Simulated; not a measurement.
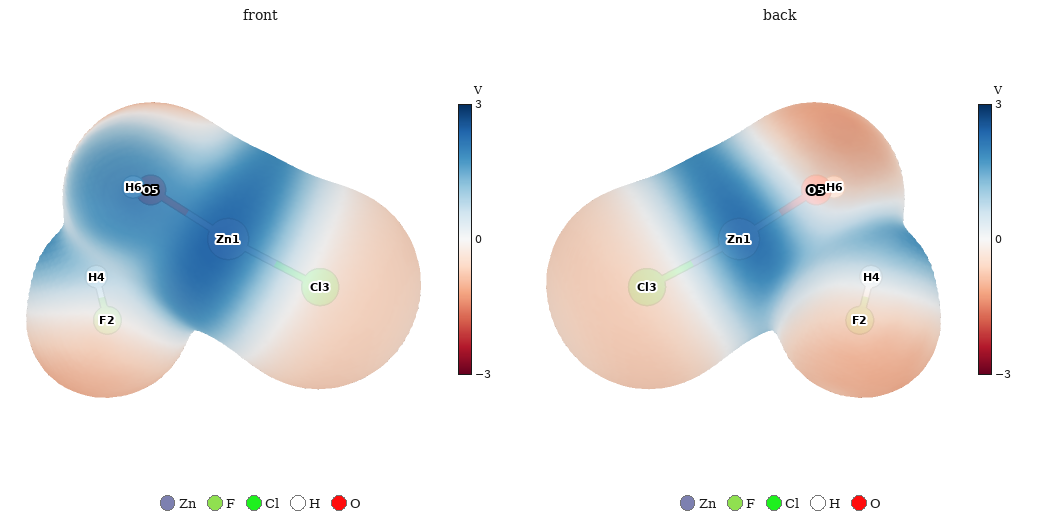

Figure 1: ClHOZn···HF. The molecular electrostatic potential painted on the density surface at 0.001 e/bohr³, seen from the front and from behind; red is negative and blue positive.

Not at a stationary point (largest force 1.2 eV/Å).

Level of theory: RKS PBE0/def2-SVP.

```yaml
atoms:
  - { symbol: Zn, position_ang: [0.0658, -0.2587, -1.1200] }
  - { symbol: F, position_ang: [-0.5064, -0.7980, 1.8614] }
  - { symbol: Cl, position_ang: [-0.0412, -1.9299, -2.3810] }
  - { symbol: H, position_ang: [-0.5383, 0.0984, 1.6918] }
  - { symbol: O, position_ang: [0.0605, 1.2959, -0.1252] }
  - { symbol: H, position_ang: [0.9596, 1.5923, 0.0729] }
```

Q: Where is the surface potential most negative and most positive?

A: The most negative region (about −1.2 V) lies over O5, the most positive (about +2.4 V) over Zn1. O5 is a likely acceptor of a hydrogen bond.

Time and hardware: the PBE0/def2-SVP relaxation behind this (6 atoms in its input) took 27 s of wall time on 2 threads of Arm Neoverse V1, with a peak memory of 0.19 GiB. The host was shared with other jobs. The program was a development build.
